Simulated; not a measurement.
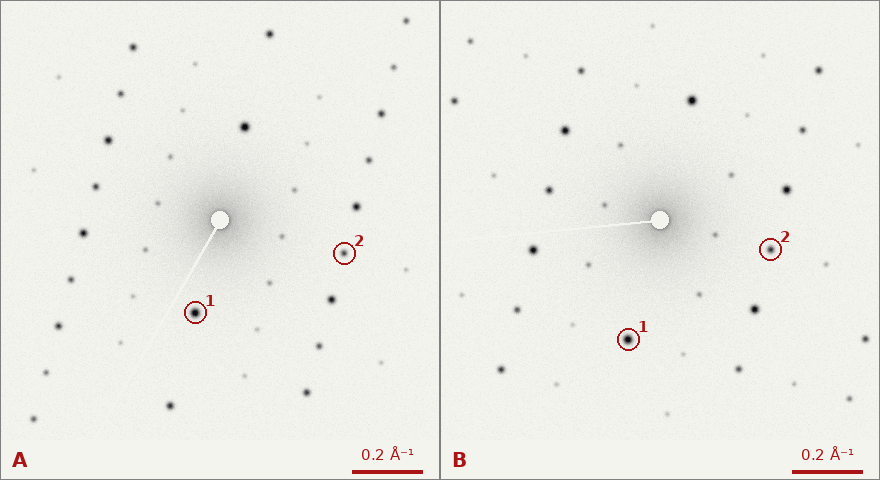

Kinematic electron diffraction patterns (300 kV, B = 0.5 Å², same scale) along [010] of the run's own cell, for the start and the end of one relaxation of RbCl3 with DFT PBE, scalar-relativistic, plane waves, PAW. k mesh 6×6×8. The start is a generated model structure, and the relaxation ends in the nearest stationary point of its symmetry, not necessarily the ground state. Spot 1 is 0 0 -2 and spot 2 is -2 0 0 in both.

Start structure:

```
CELL_PARAMETERS angstrom
7.02390 0.00000 0.00000
-3.51195 6.08287 0.00000
0.00000 0.00000 5.63776
ATOMIC_POSITIONS crystal
Rb 0.33333 0.66667 0.25000
Rb 0.66667 0.33333 0.75000
Cl 0.83300 0.66600 0.25000
Cl 0.16700 0.83300 0.75000
Cl 0.33400 0.16700 0.25000
Cl 0.16700 0.33400 0.75000
Cl 0.83300 0.16700 0.25000
Cl 0.66600 0.83300 0.75000
```

Question: Which pattern belongs to the start structure, and which to the relaxed one?

Answer: B is the start: its cell gives d(1) = 2.819 Å, d(2) = 3.041 Å and an angle of 90.0°. A is the relaxed structure, with d(1) = 3.625 Å (+28.6 %), d(2) = 2.715 Å (-10.7 %) and 90.0°.

Question: What did the relaxation do to the structure and the energy?

Answer: The volume changed by +2.5 % to 30.85 Å³ an atom; with the mean shift removed, the atoms moved by up to 0.03 Å relative to the cell; the space group stayed P6_3/mmc (No. 194); the free energy fell by 100 meV an atom. Relaxed cell: a = 6.269 Å, b = 6.269 Å, c = 7.250 Å, α = 90.00°, β = 90.00°, γ = 120.00°.

The PBE cell relaxation behind this (8 atoms in its input) needed 4.7 min (wall time) on one thread of Arm Neoverse V2, with a peak memory of 0.57 GiB. Launch command: `dft run input.yaml --threads 1 --pin off --max-ram 2560MiB --backend cpu --events-out ev --progress --plain --runs-dir out`. The host was shared, and the program was a development build.
